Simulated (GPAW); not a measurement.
# 1T-IrSSe monolayer: dipole along the normal against field, fitted and tested on a withheld row

System: 1T-IrSSe monolayer, 1 Se, 1 Ir and 1 S in the cell. Cell as run: a = 3.629, b = 3.629, c = 18.482 Å, angles 90.0, 90.0, 120.0°, 3 atoms. From the study “1T-IrSSe monolayer in an electric field”.

Method: GPAW, PAW setups; layer in a repeated cell with vacuum, relaxation of atoms and in-plane cell; induced dipole against applied field (GPAW 26.7.0). Settings shared by all rows: cutoff 400 eV. The cell holds an odd number of electrons, so without spin polarisation it must come out metallic and without a moment, whatever its true state. The layer's cell and atoms come from the relaxation; spin-orbit coupling and temperature are left out.

The table, with one value held back:

| field (V/Å) | dipole along the normal (e·Å) |
| --- | --- |
| -0.2 | -0.0563 |
| -0.1 | ? |
| -0.05 | -0.0132 |
| 0 | 0.0013 |
| 0.05 | 0.0157 |
| 0.1 | 0.0301 |
| 0.2 | 0.0589 |
| 0.3 | 0.0878 |

**Question.** Choose a law, fit it, and give the withheld dipole along the normal (field = -0.1 V/Å).

**Law.** In a weak field the induced dipole is proportional to the field, so the points should lie on a straight line whose intercept is the permanent dipole. In symbols, p = c0 + c1 F, with dipole along the normal in e·Å.

**Fit.** Least squares on 7 rows: the means are 0.0571429 for F and 0.0177571 for the value; the sums about the means are Sxx = 0.162143 and Sxy = 0.0467321. So c1 = Sxy/Sxx = 0.288216 and c0 = 0.0177571 − c1 × 0.0571429 = 0.0012877.

| field (V/Å) | computed | fit | computed − fit |
| --- | --- | --- | --- |
| -0.2 | -0.0563 | -0.05636 | 0.00006 |
| -0.05 | -0.0132 | -0.01312 | -0.00008 |
| 0 | 0.0013 | 0.00129 | 0.00001 |
| 0.05 | 0.0157 | 0.01570 | 0.00000 |
| 0.1 | 0.0301 | 0.03011 | -0.00001 |
| 0.2 | 0.0589 | 0.05893 | -0.00003 |
| 0.3 | 0.0878 | 0.08775 | 0.00005 |

The slope, 0.288 e Å²/V, is the response of the cell; times 14.40 eV Å it is a polarisability volume α of 4.15 Å³. Over the cell's area of 11.41 Å², 4πα/A = 4.57 Å, which in a slab model is d (1 − 1/ε).

**Prediction.** At field = -0.1 V/Å the law predicts -0.02753 e·Å. The computed value is -0.0276 e·Å, within one unit of its last digit of the prediction. The row lies between fitted rows, so this is an interpolation. The miss is of the size of the rounding of the printed values.

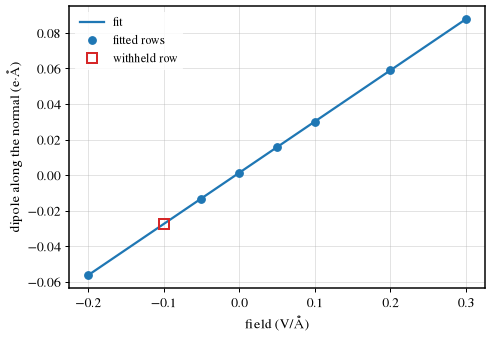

The rows, the fitted law and the withheld row.

Wall times in the study that this comes from, which may hold more runs than are used here (GPAW, whole script, PBE, IrSeS, 3 atoms, k-mesh 9×9, cutoff 400 eV): 8 runs, 18 to 57 s each, on 1 thread of Intel Xeon Platinum 8488C (Sapphire Rapids), shared host.

[Hosts, paths, dates, database ids (printed as entryN), source tags and the programs' standing remarks are cut or masked in the printed files.]
